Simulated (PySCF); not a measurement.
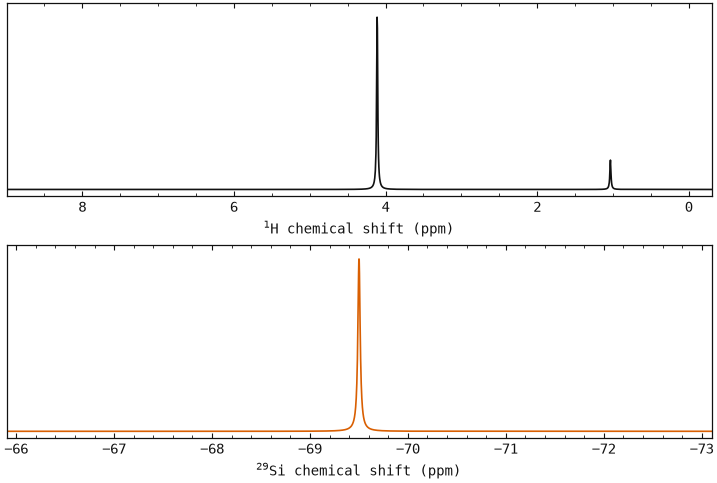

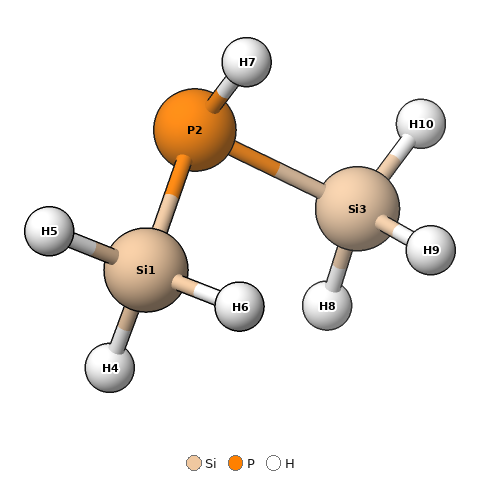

Spectrum and numbered structure of Si₂PH₇, SMILES [SiH3]P[SiH3]. GIAO shifts, PBE0/pcSseg-1 (IEF-PCM cyclohexane) with PySCF 2.14.0, at a PBE0-D3(BJ)/def2-SVP geometry (no frequency check), against TMS for ¹H and TMS for ²⁹Si computed at the same level. fully decoupled, line heights follow the number of nuclei, widths are arbitrary (no quadrupolar broadening); values of one conformer, averaged over methyl-type rotors and exact or near symmetry.

> Assign the ¹H signals to the numbered atoms.

```csv
δ (ppm),nuclei,atoms
4.11,6,"H4, H5, H6, H8, H9, H10"
1.03,1,H7
```

> Where does the ²⁹Si line lie?

At −69.5 ppm (Si1 and Si3).

Run time: the PBE0/pcSseg-1 NMR shielding run behind this (10 atoms in its input) took 21 s of wall time on one thread (processor not recorded).
